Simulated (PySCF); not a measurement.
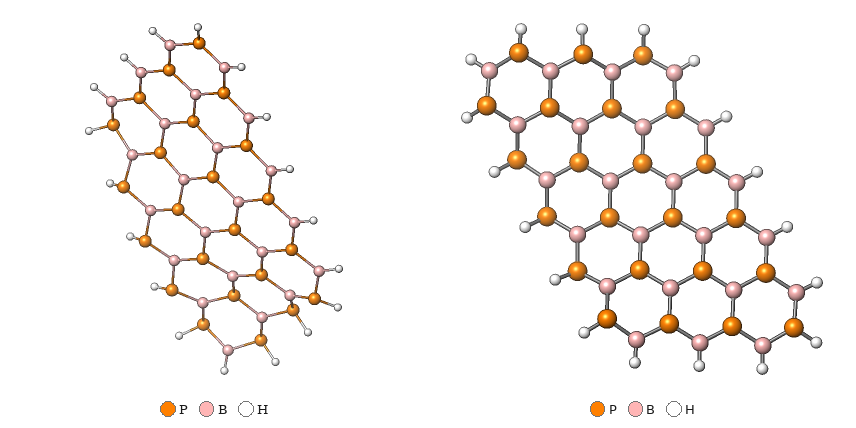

Both panels show the same species.

Computed geometry: GFN2-xTB optimisation. No frequency run is at hand to confirm it as a minimum.

Describe the molecule.

Formula B23H18P23.

Run time: the KT3/pcSseg-1 NMR shielding run behind this (64 atoms in its input) needed 42 s of wall time on 8 threads of Arm Neoverse V2, with a peak memory of 3.7 GiB. The host was shared with other jobs.
